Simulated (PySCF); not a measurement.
**Two runs on C₅H₁₃N**

System: C₅H₁₃N.
Method of run 1: GIAO PBE0/STO-3G NMR shielding, non-relativistic, gas phase (PySCF 2.14.0).

The geometry comes from this level: PBE0-D3(BJ)/def2-SVP. Text and figures count atoms from 1; the logs count them from 0 in places.

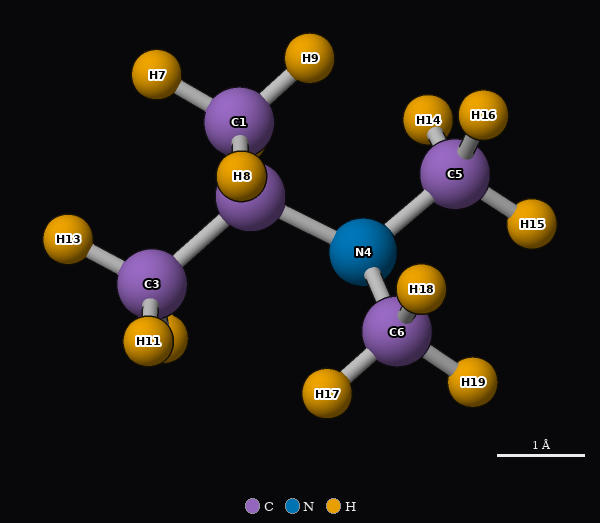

Fig. 1: The structure (ball-and-stick view, seen at a tilt; atoms are numbered from 1 in the order of the input). Bond lengths as drawn: C–C 1.52 to 1.53 Å, C–H 1.10 to 1.11 Å and C–N 1.44 to 1.46 Å.

**The input, run 1**
```
{"job": {"kind": "nmr", "xc": "PBE0", "basis": "STO-3G", "pop": true}, "charge": 0, "multiplicity": 1}
C      0.848753     0.967632     1.097572
C      0.655009    -0.339555     0.323082
C      1.760488    -0.542210    -0.705720
N     -0.664112    -0.499491    -0.279037
C     -1.713127    -0.771470     0.664600
C     -1.042589     0.497438    -1.245338
H      1.814327     0.969101     1.625663
H      0.839117     1.838781     0.423380
H      0.058281     1.114884     1.849564
H      0.738153    -1.168048     1.048960
H      1.819333     0.295489    -1.418551
H      1.587146    -1.467796    -1.273526
H      2.739844    -0.612066    -0.208603
H     -1.416275    -1.593798     1.334691
H     -2.624118    -1.088364     0.131160
H     -1.996303     0.096844     1.302941
H     -0.246886     0.640679    -1.990440
H     -1.279160     1.493055    -0.806610
H     -1.940645     0.162346    -1.789169
```

The first line tells a small driver script what to run in PySCF; the rest is the geometry in Å.

Command:
```bash
OMP_NUM_THREADS=1 python <driver script> task.json out
```

Hardware: 1 CPU thread, shared host.

**Output (run 1)**
```
coarse grid: 14552 points
cycle   1  E = -249.7467339548  dE =  4.035e-01  |g| = 2.716e-01  |ddm| = 5.080e+00
cycle   2  E = -249.7558408300  dE = -9.107e-03  |g| = 2.233e-01  |ddm| = 6.897e-01
cycle   3  E = -249.7707368892  dE = -1.490e-02  |g| = 1.431e-02  |ddm| = 3.098e-01
cycle   4  E = -249.7707817840  dE = -4.489e-05  |g| = 7.303e-03  |ddm| = 2.556e-02
cycle   5  E = -249.7707976188  dE = -1.583e-05  |g| = 3.540e-04  |ddm| = 9.804e-03
cycle   6  E = -249.7707976562  dE = -3.738e-08  |g| = 1.409e-04  |ddm| = 7.445e-04
final grid: 136872 points
cycle   7  E = -249.7516808260  dE = -8.612e-06  |g| = 3.989e-03  |ddm| = 1.429e-02
cycle   8  E = -249.7516829951  dE = -2.169e-06  |g| = 3.077e-03  |ddm| = 9.763e-03
cycle   9  E = -249.7516860406  dE = -3.046e-06  |g| = 3.207e-05  |ddm| = 4.200e-03
cycle  10  E = -249.7516860408  dE = -2.385e-10  |g| = 2.057e-05  |ddm| = 7.350e-05
converged SCF energy = -249.7516860408

GIAO shielding tensors (ppm)
atom      isotropic    diamagn.    paramagn.     s11        s22        s33       span
  0 C      217.330     245.994     -28.663    210.545    212.400    229.046     18.501
  1 C      186.379     244.060     -57.681    167.096    177.698    214.343     47.247
  2 C      213.102     244.615     -31.513    200.988    207.933    230.384     29.396
  3 N      297.405     308.529     -11.124    254.618    313.549    324.048     69.430
  4 C      195.419     244.752     -49.333    174.132    179.438    232.686     58.555
  5 C      200.184     245.905     -45.721    181.151    188.044    231.357     50.205
  6 H       32.168      30.925       1.243     26.724     28.993     40.786     14.062
  7 H       32.211      32.608      -0.398     27.317     30.481     38.834     11.517
  8 H       31.887      32.247      -0.360     25.610     30.723     39.327     13.716
  9 H       31.132      33.170      -2.038     25.972     29.418     38.006     12.034
 10 H       31.849      31.913      -0.064     26.796     30.434     38.318     11.523
 11 H       31.462      30.404       1.058     25.786     28.703     39.897     14.112
 12 H       31.861      30.201       1.660     26.281     28.783     40.519     14.238
 13 H       31.295      31.246       0.049     25.765     28.662     39.459     13.694
 14 H       31.161      30.364       0.796     25.597     28.055     39.830     14.233
 15 H       31.353      31.671      -0.318     26.686     29.390     37.982     11.296
 16 H       31.280      32.551      -1.271     24.811     30.656     38.373     13.562
 17 H       31.733      32.359      -0.626     27.173     29.583     38.444     11.271
 18 H       31.432      30.915       0.518     25.979     28.178     40.141     14.162
```

Run 2 used a changed input.

**The two runs side by side**

| quantity | run 1 | run 2 |
| --- | --- | --- |
| outcome | converged | converged |
| total energy (hartree) | −249.751686 | −252.605568 |
| HOMO (eV) | −3.22 | −5.75 |
| LUMO (eV) | 9.30 | 1.64 |
| dipole moment (D) | 0.71 | 0.46 |
| shielding of C1 (ppm) | 217.3 | 183.0 |
| shielding of C2 (ppm) | 186.4 | 141.6 |
| shielding of C3 (ppm) | 213.1 | 171.6 |
| shielding of N4 (ppm) | 297.4 | 241.5 |
| shielding of C5 (ppm) | 195.4 | 150.6 |
| shielding of C6 (ppm) | 200.2 | 160.9 |
| shielding of H10 (ppm) | 31.1 | 28.9 |
| SCF iterations | 10 | 12 |
| basis functions | 43 | 149 |
| wall time (shared host) | 4.1 s | 18 s |

What was changed in the input?

The change (lines with − go, lines with + come):
```diff
-"basis": "STO-3G"
+"basis": "def2-SVP"
```

The total energy of run 2 is 1790.8 kcal/mol lower, which measures the change of settings and not a stability. The HOMO goes from −3.22 to −5.75 eV. The LUMO goes from 9.30 to 1.64 eV. The dipole moment goes from 0.71 to 0.46 D. Of all shieldings, the largest change is that of N4, by −55.9 ppm. The SCF takes 12 iterations against 10. The basis functions go from 43 to 149.

**Output (run 2)**
```
coarse grid: 14552 points
cycle   1  E = -252.5312510316  dE =  3.179e-01  |g| = 3.717e-01  |ddm| = 4.074e+00
cycle   2  E = -252.5277920219  dE =  3.459e-03  |g| = 4.034e-01  |ddm| = 9.809e-01
cycle   3  E = -252.5709958002  dE = -4.320e-02  |g| = 4.516e-02  |ddm| = 5.295e-01
cycle   4  E = -252.5713056804  dE = -3.099e-04  |g| = 2.413e-02  |ddm| = 6.830e-02
cycle   5  E = -252.5714284809  dE = -1.228e-04  |g| = 4.556e-03  |ddm| = 2.786e-02
cycle   6  E = -252.5714327832  dE = -4.302e-06  |g| = 1.017e-03  |ddm| = 6.195e-03
final grid: 136872 points
cycle   7  E = -252.6055461810  dE = -3.607e-05  |g| = 8.966e-03  |ddm| = 3.287e-02
cycle   8  E = -252.6055389931  dE =  7.188e-06  |g| = 1.039e-02  |ddm| = 2.209e-02
cycle   9  E = -252.6055679440  dE = -2.895e-05  |g| = 7.111e-04  |ddm| = 1.257e-02
cycle  10  E = -252.6055680489  dE = -1.049e-07  |g| = 2.028e-04  |ddm| = 9.079e-04
cycle  11  E = -252.6055680572  dE = -8.316e-09  |g| = 4.250e-05  |ddm| = 2.202e-04
cycle  12  E = -252.6055680576  dE = -3.407e-10  |g| = 1.860e-05  |ddm| = 6.624e-05
converged SCF energy = -252.6055680576

GIAO shielding tensors (ppm)
atom      isotropic    diamagn.    paramagn.     s11        s22        s33       span
  0 C      182.974     247.530     -64.556    173.483    180.460    194.978     21.495
  1 C      141.556     244.387    -102.832    123.080    129.214    172.373     49.294
  2 C      171.571     245.669     -74.099    149.725    169.390    195.597     45.873
  3 N      241.547     320.024     -78.477    200.001    252.492    272.147     72.146
  4 C      150.610     244.578     -93.968    122.805    135.925    193.099     70.294
  5 C      160.950     245.881     -84.931    139.738    150.432    192.680     52.941
  6 H       30.996      30.195       0.801     26.727     28.700     37.562     10.835
  7 H       30.727      32.007      -1.280     26.711     29.849     35.620      8.909
  8 H       30.195      31.654      -1.459     24.792     29.700     36.094     11.301
  9 H       28.869      32.881      -4.012     25.515     27.873     33.220      7.705
 10 H       30.221      31.465      -1.244     26.727     29.481     34.456      7.729
 11 H       30.355      30.069       0.286     26.353     27.867     36.844     10.491
 12 H       30.455      29.432       1.023     26.222     28.256     36.887     10.665
 13 H       29.318      30.618      -1.300     25.263     26.682     36.009     10.746
 14 H       29.198      29.492      -0.294     25.000     26.503     36.092     11.092
 15 H       29.135      30.853      -1.719     24.851     27.635     34.918     10.067
 16 H       29.090      32.111      -3.020     23.923     28.499     34.848     10.925
 17 H       29.691      31.533      -1.842     25.131     28.241     35.699     10.568
 18 H       29.589      30.070      -0.481     25.276     27.036     36.456     11.180
```

Hardware used for the timed runs behind this: one thread of Arm Neoverse V1. The machines were shared with other jobs.
